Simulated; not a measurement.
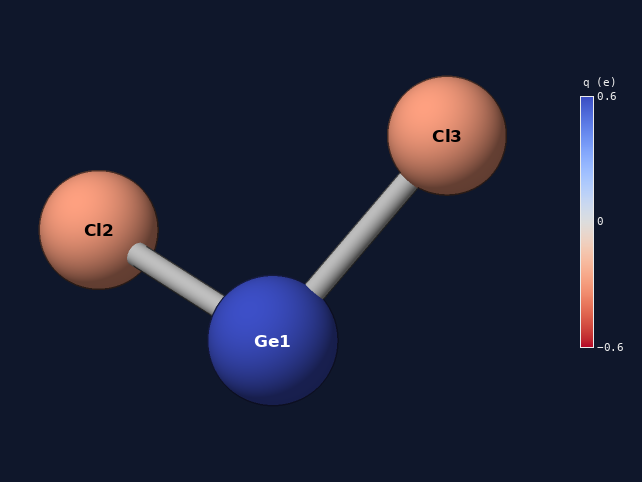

Atoms are coloured by their Mulliken charges. The computed structure is the end point of a PBE0-D4/def2-TZVP optimisation. Method: RKS PBE0-D4/def2-TZVP.

Give the Mulliken charges atom by atom.

| atom | value (e) |
| --- | --- |
| Ge1 | 0.60 |
| Cl2 | −0.30 |
| Cl3 | −0.30 |

Mulliken values depend strongly on the basis set and can even reverse the polarity of a bond.

Time and hardware: a run of the PBE0-D4/def2-TZVP vibrational analysis behind this (3 atoms in its input) took 6 s of wall time on 4 threads of Arm Neoverse V1. The host was shared with other jobs. The program was a development build.
